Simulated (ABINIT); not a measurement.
**Hubbard response calculation of MnO (part 1 of 4)**

System: MnO (P4₂/mmc, 4 atoms in the cell).
Method: Kohn-Sham DFT of a periodic cell, LDA, DFT+U, JTH PAW LDA v2.0, spin-polarised (ABINIT 10.8.3).

The structure was built on a prototype by a generator; it need not be a known phase.

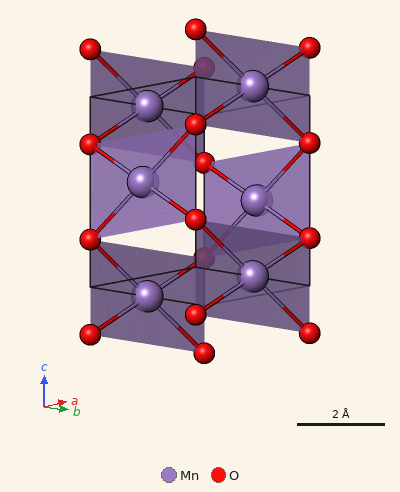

Figure 1. The input geometry (polyhedral view of the cell of the calculation, seen at an oblique angle; polyhedra are completed across the faces of the cell). An atom can appear more than once, as a periodic image.

The input:
```
# Datasets
ndtset 3

# Pseudopotentials
pp_dirpath "./"
pseudos "Mn.LDA_PW-JTH.xml, O.LDA_PW-JTH.xml"

# Structure
acell 3.58271064 3.58271064 4.46048315 Angstrom
rprim
     1.0000000000     0.0000000000     0.0000000000
     0.0000000000     1.0000000000     0.0000000000
     0.0000000000     0.0000000000     1.0000000000
ntypat 2
znucl 25 8
natom 4
typat 1 1 2 2
xred
            0.0            1/2            0.0
            1/2            0.0            1/2
            0.0            0.0            1/4
            0.0            0.0            3/4

# Plane-wave basis
ecut 22.0
pawecutdg 66.0

# k points
kptopt 2
ngkpt 4 4 3
nshiftk 1
shiftk 0.0 0.0 0.0

# Exchange and correlation
ixc 7

# Bands and occupations
nband 28
occopt 3
tsmear 0.00183747

# Spin
nsppol 2
spinat
     0.0000000000     0.0000000000     4.0000000000
     0.0000000000     0.0000000000     4.0000000000
     0.0000000000     0.0000000000     0.0000000000
     0.0000000000     0.0000000000     0.0000000000
nsym 1

# DFT+U
usepawu 1
lpawu 2 -1
upawu 0.0 0.0 eV
jpawu 0.0 0.0 eV
dmatpuopt 3

# SCF cycle
nstep 120
diemix 0.3
tolvrs 1.0e-9

# Output
prteig 0
prtebands 0
prtden 0
prtwf 0

# Linear response
irdwfk 1
macro_uj 1
pawujat 1
pawujv1 -0.1 eV
pawujv2 0.05 eV
pawujv3 0.1 eV
```

File gs.abi:
```
# Pseudopotentials
pp_dirpath "./"
pseudos "Mn.LDA_PW-JTH.xml, O.LDA_PW-JTH.xml"

# Structure
acell 3.58271064 3.58271064 4.46048315 Angstrom
rprim
     1.0000000000     0.0000000000     0.0000000000
     0.0000000000     1.0000000000     0.0000000000
     0.0000000000     0.0000000000     1.0000000000
ntypat 2
znucl 25 8
natom 4
typat 1 1 2 2
xred
            0.0            1/2            0.0
            1/2            0.0            1/2
            0.0            0.0            1/4
            0.0            0.0            3/4

# Plane-wave basis
ecut 22.0
pawecutdg 66.0

# k points
kptopt 2
ngkpt 4 4 3
nshiftk 1
shiftk 0.0 0.0 0.0

# Exchange and correlation
ixc 7

# Bands and occupations
nband 28
occopt 3
tsmear 0.00183747

# Spin
nsppol 2
spinat
     0.0000000000     0.0000000000     4.0000000000
     0.0000000000     0.0000000000     4.0000000000
     0.0000000000     0.0000000000     0.0000000000
     0.0000000000     0.0000000000     0.0000000000
nsym 1

# DFT+U
usepawu 1
lpawu 2 -1
upawu 0.0 0.0 eV
jpawu 0.0 0.0 eV
dmatpuopt 3

# SCF cycle
nstep 120
diemix 0.3
tolvrs 1.0e-9

# Output
prteig 0
prtebands 0
prtden 0
```

Machine: 1 thread of Arm Neoverse V1, 112 GiB of memory available, shared host.

Launched with:
```bash
abinit gs.abi > log 2>&1
ln -s gso_WFK runi_DS1_WFK
ln -s gso_WFK runi_DS2_WFK
ln -s gso_WFK runi_DS3_WFK
abinit run.abi > log 2>&1
lruj runo_DS1_LRUJ.nc runo_DS2_LRUJ.nc runo_DS3_LRUJ.nc > lruj.log 2>&1
```

Log:
```
.Version 10.8.3 of ABINIT
 DATASET    1 : space group P1 (#  1); Bravais aP (primitive triclinic)
================================================================================
 Values of the parameters that define the memory need for DATASET  1.
     intxc =       0    ionmov =       0      iscf =      17    lmnmax =      18
     lnmax =       6     mgfft =      36  mpssoang =       3    mqgrid =    3083
     natom =       4  nloc_mem =       2    nspden =       2   nspinor =       1
    nsppol =       2      nsym =       1    n1xccc =       1    ntypat =       2
    occopt =       3   xclevel =       1
       mpw =        1922          nfft =       32400          nkpt =          26
 PAW method is used; the additional fine FFT grid is defined by:
   mgfftf=        64    nfftf =    160000
================================================================================
================================================================================

 DATASET    2 : space group P1 (#  1); Bravais aP (primitive triclinic)
================================================================================
 Values of the parameters that define the memory need for DATASET  2.
     intxc =       0    ionmov =       0      iscf =      17    lmnmax =      18
     lnmax =       6     mgfft =      36  mpssoang =       3    mqgrid =    3083
     natom =       4  nloc_mem =       2    nspden =       2   nspinor =       1
    nsppol =       2      nsym =       1    n1xccc =       1    ntypat =       2
    occopt =       3   xclevel =       1
       mpw =        1922          nfft =       32400          nkpt =          26
 PAW method is used; the additional fine FFT grid is defined by:
   mgfftf=        64    nfftf =    160000
================================================================================
================================================================================

 DATASET    3 : space group P1 (#  1); Bravais aP (primitive triclinic)
================================================================================
 Values of the parameters that define the memory need for DATASET  3.
     intxc =       0    ionmov =       0      iscf =      17    lmnmax =      18
     lnmax =       6     mgfft =      36  mpssoang =       3    mqgrid =    3083
     natom =       4  nloc_mem =       2    nspden =       2   nspinor =       1
    nsppol =       2      nsym =       1    n1xccc =       1    ntypat =       2
    occopt =       3   xclevel =       1
       mpw =        1922          nfft =       32400          nkpt =          26
 PAW method is used; the additional fine FFT grid is defined by:
   mgfftf=        64    nfftf =    160000
================================================================================
================================================================================

--------------------------------------------------------------------------------
------------- Echo of variables that govern the present computation ------------
--------------------------------------------------------------------------------
 -outvars: echo values of preprocessed input variables --------
            acell      6.7703418980E+00  6.7703418980E+00  8.4290915427E+00 Bohr
              amu      5.49380500E+01  1.59994000E+01
         atvshift1      -0.00367   -0.00367   -0.00367   -0.00367   -0.00367
                        -0.00367   -0.00367   -0.00367   -0.00367   -0.00367
                         0.00000    0.00000    0.00000    0.00000    0.00000
                         0.00000    0.00000    0.00000    0.00000    0.00000
                         0.00000    0.00000    0.00000    0.00000    0.00000
                         0.00000    0.00000    0.00000    0.00000    0.00000
                         0.00000    0.00000    0.00000    0.00000    0.00000
                         0.00000    0.00000    0.00000    0.00000    0.00000
         atvshift2       0.00184    0.00184    0.00184    0.00184    0.00184
                         0.00184    0.00184    0.00184    0.00184    0.00184
                         0.00000    0.00000    0.00000    0.00000    0.00000
                         0.00000    0.00000    0.00000    0.00000    0.00000
                         0.00000    0.00000    0.00000    0.00000    0.00000
                         0.00000    0.00000    0.00000    0.00000    0.00000
                         0.00000    0.00000    0.00000    0.00000    0.00000
                         0.00000    0.00000    0.00000    0.00000    0.00000
         atvshift3       0.00367    0.00367    0.00367    0.00367    0.00367
                         0.00367    0.00367    0.00367    0.00367    0.00367
                         0.00000    0.00000    0.00000    0.00000    0.00000
                         0.00000    0.00000    0.00000    0.00000    0.00000
                         0.00000    0.00000    0.00000    0.00000    0.00000
                         0.00000    0.00000    0.00000    0.00000    0.00000
                         0.00000    0.00000    0.00000    0.00000    0.00000
                         0.00000    0.00000    0.00000    0.00000    0.00000
           diemix      3.00000000E-01
        dmatpuopt           3
             ecut      2.20000000E+01 Hartree
           irdwfk           1
              ixc           7
           jdtset        1    2    3
           kptopt           2
         kptrlatt        4    0    0      0    4    0      0    0    3
          kptrlen      2.52872746E+01
            lpawu           2      -1
         macro_uj        1
            natom           4
            nband          28
        natvshift        5
           ndtset           3
            ngfft          30      30      36
          ngfftdg          50      50      64
             nkpt          26
           nspden           2
           nsppol           2
            nstep         120
             nsym           1
           ntypat           2
           occopt           3
        pawecutdg      6.60000000E+01 Hartree
           pawujv1    -3.6749322176E-03 Hartree
           pawujv2     1.8374661088E-03 Hartree
           pawujv3     3.6749322176E-03 Hartree
           prtden           0
        prtebands           0
           prteig           0
            prtwf           0
          spgroup           1
           spinat      0.0000000000E+00  0.0000000000E+00  4.0000000000E+00
                       0.0000000000E+00  0.0000000000E+00  4.0000000000E+00
                       0.0000000000E+00  0.0000000000E+00  0.0000000000E+00
                       0.0000000000E+00  0.0000000000E+00  0.0000000000E+00
           tolvrs      1.00000000E-09
           tsmear      1.83747000E-03 Hartree
            typat      1  1  2  2
          usepawu           1
           useylm           1
           xangst      0.0000000000E+00  1.7913553200E+00  0.0000000000E+00
                       1.7913553200E+00  0.0000000000E+00  2.2302415750E+00
                       0.0000000000E+00  0.0000000000E+00  1.1151207875E+00
                       0.0000000000E+00  0.0000000000E+00  3.3453623625E+00
            xcart      0.0000000000E+00  3.3851709490E+00  0.0000000000E+00
                       3.3851709490E+00  0.0000000000E+00  4.2145457714E+00
                       0.0000000000E+00  0.0000000000E+00  2.1072728857E+00
                       0.0000000000E+00  0.0000000000E+00  6.3218186570E+00
             xred      0.0000000000E+00  5.0000000000E-01  0.0000000000E+00
                       5.0000000000E-01  0.0000000000E+00  5.0000000000E-01
                       0.0000000000E+00  0.0000000000E+00  2.5000000000E-01
                       0.0000000000E+00  0.0000000000E+00  7.5000000000E-01
            znucl       25.00000    8.00000

================================================================================

 chkinp: Checking input parameters for consistency, jdtset=   1.

 chkinp: Checking input parameters for consistency, jdtset=   2.

 chkinp: Checking input parameters for consistency, jdtset=   3.

================================================================================
== DATASET  1 ==================================================================

--- !DatasetInfo
iteration_state: {dtset: 1, }
dimensions: {natom: 4, nkpt: 26, mband: 28, nsppol: 2, nspinor: 1, nspden: 2, mpw: 1922, }
cutoff_energies: {ecut:  22.0, pawecutdg:  66.0, }
electrons: {nelect:   4.20000000E+01, charge:   0.00000000E+00, occopt:   3.00000000E+00, tsmear:   1.83747000E-03, }
meta: {optdriver: 0, ionmov: 0, optcell: 0, iscf: 17, paral_kgb: 0, }
...

 Exchange-correlation functional for the present dataset will be:
  LDA: Perdew-Wang 92 LSD fit to Ceperley-Alder data - ixc=7
  J.P.Perdew and Y.Wang, PRB 45, 13244 (1992)

 Real(R)+Recip(G) space primitive vectors, cartesian coordinates (Bohr,Bohr^-1):
 R(1)=  6.7703419  0.0000000  0.0000000  G(1)=  0.1477030  0.0000000  0.0000000
 R(2)=  0.0000000  6.7703419  0.0000000  G(2)=  0.0000000  0.1477030  0.0000000
 R(3)=  0.0000000  0.0000000  8.4290915  G(3)=  0.0000000  0.0000000  0.1186367
 Unit cell volume ucvol=  3.8636873E+02 bohr^3
 Angles (23,13,12)=  9.00000000E+01  9.00000000E+01  9.00000000E+01 degrees

 Coarse grid specifications (used for wave-functions):

 getcut: wavevector=  0.0000  0.0000  0.0000  ngfft=  30  30  36
         ecut(hartree)=     22.000   => boxcut(ratio)=   2.02276

 Fine grid specifications (used for densities):

 getcut: wavevector=  0.0000  0.0000  0.0000  ngfft=  50  50  64
         ecut(hartree)=     66.000   => boxcut(ratio)=   2.01940

--- Pseudopotential description ------------------------------------------------
- pspini: atom type   1  psp file is ./Mn.LDA_PW-JTH.xml
 Pseudopotential format is: paw10
 basis_size (lnmax)=  6 (lmn_size= 18), orbitals=   0   0   1   1   2   2
 Spheres core radius: rc_sph= 2.11191681
 Shapefunction is SIN type: shapef(r)=[sin(pi*r/rshp)/(pi*r/rshp)]**2
 Radius for shape functions =  1.80270168
 Compensation charge density is not taken into account in XC energy/potential

- pspini: atom type   2  psp file is ./O.LDA_PW-JTH.xml
 Pseudopotential format is: paw10
 basis_size (lnmax)=  4 (lmn_size=  8), orbitals=   0   0   1   1
 Spheres core radius: rc_sph= 1.41465230
 Shapefunction is SIN type: shapef(r)=[sin(pi*r/rshp)/(pi*r/rshp)]**2
 Radius for shape functions =  1.20231231
 Compensation charge density is not taken into account in XC energy/potential

   2.84159362E+03                                ecore*ucvol(ha*bohr**3)
--------------------------------------------------------------------------------

-inwffil : will read wavefunctions from disk file runi_DS1_WFK

 ******************************************
 DFT+U Method used: FLL
 ******************************************

================================================================================

--- !BeginCycle
iteration_state: {dtset: 1, }
solver: {iscf: 17, nstep: 120, nline: 4, wfoptalg: 10, }
tolerances: {tolvrs: 1.00E-09, }
...

     iter   Etot(hartree)      deltaE(h)  residm     nres2   difmagsph maxmagsph
 ETOT  1  -242.09242962839    -2.421E+02 9.108E-07 6.900E-02 3.701E+00 3.701E+00
 ETOT  2  -242.09241599463     1.363E-05 9.949E-06 6.205E-02 1.467E-03 3.702E+00
 ETOT  3  -242.09237184742     4.415E-05 1.919E-05 1.460E-03 8.389E-04 3.702E+00
 ETOT  4  -242.09237327115    -1.424E-06 1.938E-05 3.855E-04 1.023E-03 3.701E+00
 ETOT  5  -242.09237263271     6.384E-07 4.671E-06 1.059E-04 4.203E-04 3.700E+00
 ETOT  6  -242.09237251609     1.166E-07 4.843E-06 1.445E-05 1.061E-04 3.700E+00
 ETOT  7  -242.09237251424     1.851E-09 1.329E-06 6.793E-06 1.483E-05 3.700E+00
 ETOT  8  -242.09237251971    -5.466E-09 5.205E-06 2.195E-06 7.811E-05 3.700E+00
 ETOT  9  -242.09237252348    -3.770E-09 2.147E-06 5.232E-07 6.779E-05 3.700E+00
 ETOT 10  -242.09237252382    -3.412E-10 5.275E-06 3.367E-07 1.820E-05 3.700E+00
 ETOT 11  -242.09237252415    -3.313E-10 2.148E-06 9.814E-08 1.888E-05 3.700E+00
 ETOT 12  -242.09237252425    -9.828E-11 5.303E-06 1.897E-08 1.316E-05 3.700E+00
 ETOT 13  -242.09237252426    -1.143E-11 2.161E-06 1.113E-08 1.063E-06 3.700E+00
 ETOT 14  -242.09237252429    -3.038E-11 5.333E-06 1.563E-09 3.788E-06 3.700E+00
 ETOT 15  -242.09237252429    -7.105E-13 2.169E-06 6.912E-10 2.815E-07 3.700E+00

 At SCF step   15       nres2   =  6.91E-10 < tolvrs=  1.00E-09 =>converged.

 Cartesian components of stress tensor (hartree/bohr^3)
  sigma(1 1)=  1.12886157E-03  sigma(3 2)= -4.86191680E-11
  sigma(2 2)=  1.12468084E-03  sigma(3 1)= -6.31835749E-12
  sigma(3 3)= -1.86667372E-04  sigma(2 1)=  4.11760035E-11

--- !ResultsGS
iteration_state: {dtset: 1, }
comment   : Summary of ground state results
lattice_vectors:
- [  6.7703419,   0.0000000,   0.0000000, ]
- [  0.0000000,   6.7703419,   0.0000000, ]
- [  0.0000000,   0.0000000,   8.4290915, ]
lattice_lengths: [   6.77034,    6.77034,    8.42909, ]
lattice_angles: [ 90.000,  90.000,  90.000, ] # degrees, (23, 13, 12)
lattice_volume:   3.8636873E+02
convergence: {deltae: -7.105E-13, res2:  6.912E-10, residm:  2.169E-06, diffor: null, }
etotal    :  -2.42092373E+02
entropy   :   0.00000000E+00
fermie    :   1.57632126E-01
cartesian_stress_tensor: # hartree/bohr^3
- [  1.12886157E-03,   4.11760035E-11,  -6.31835749E-12, ]
- [  4.11760035E-11,   1.12468084E-03,  -4.86191680E-11, ]
- [ -6.31835749E-12,  -4.86191680E-11,  -1.86667372E-04, ]
pressure_GPa:  -2.0270E+01
xred      :
- [  0.0000E+00,   5.0000E-01,   0.0000E+00, Mn]
- [  5.0000E-01,   0.0000E+00,   5.0000E-01, Mn]
- [  0.0000E+00,   0.0000E+00,   2.5000E-01,  O]
- [  0.0000E+00,   0.0000E+00,   7.5000E-01,  O]
cartesian_forces: # hartree/bohr
- [  2.98628945E-09,  -4.31081185E-10,  -2.64857771E-09, ]
- [  1.68012026E-09,  -4.97751624E-09,   4.85961744E-09, ]
- [  8.50641562E-09,   3.19454279E-09,   5.44476014E-05, ]
- [ -1.31728253E-08,   2.21405464E-09,  -5.44498124E-05, ]
force_length_stats: {min:   4.01481252E-09, max:   5.44498141E-05, mean:   2.72271469E-05, }
...

 Integrated electronic and magnetization densities in atomic spheres:
 ------------------------------------------------------------------------------------------------------------
 Radius=ratsph(iatom), smearing ratsm=  0.0000. Diff(up-dn)=approximate z local magnetic moment.
    Atom    Radius    up_density   dn_density  Total(up+dn)  Diff(up-dn)
    1 Mn   2.11192     8.342886     4.644765     12.987651     3.698120
    2 Mn   2.11192     8.340367     4.640175     12.980542     3.700191
    3  O   1.41465     2.197971     2.268174      4.466145    -0.070203
    4  O   1.41465     2.197971     2.268174      4.466145    -0.070203
 ------------------------------------------------------------------------------------------------------------
  Sum:                21.079195    13.821289     34.900483     7.257906
 Total magnetization (from the atomic spheres):                7.257906
 Total magnetization (exact up - dn):                          7.810944

 ---------- DFT+U DATA ---------------------------------------------------

 ====== For Atom     1, occupations for correlated orbitals. lpawu =   2

 Atom   1. Occ. for lpawu and for spin  1 =   4.14964
 Atom   1. Occ. for lpawu and for spin  2 =   0.49967
 => On atom   1,  local Mag. for lpawu is       -3.649966

 == Occupation matrix for correlated orbitals:

 Occupation matrix for spin  1
     0.88442    0.00000   -0.00000   -0.00000    0.00000
     0.00000    0.69205   -0.00000   -0.00000    0.00000
    -0.00000   -0.00000    0.89045   -0.00000   -0.00126
    -0.00000   -0.00000   -0.00000    0.88386   -0.00000
     0.00000    0.00000   -0.00126   -0.00000    0.79885
```

Cost: the ABINIT run behind this (4 atoms in its input) needed 8.8 min on one thread of Arm Neoverse V1. The machine was shared, so the time is rough.
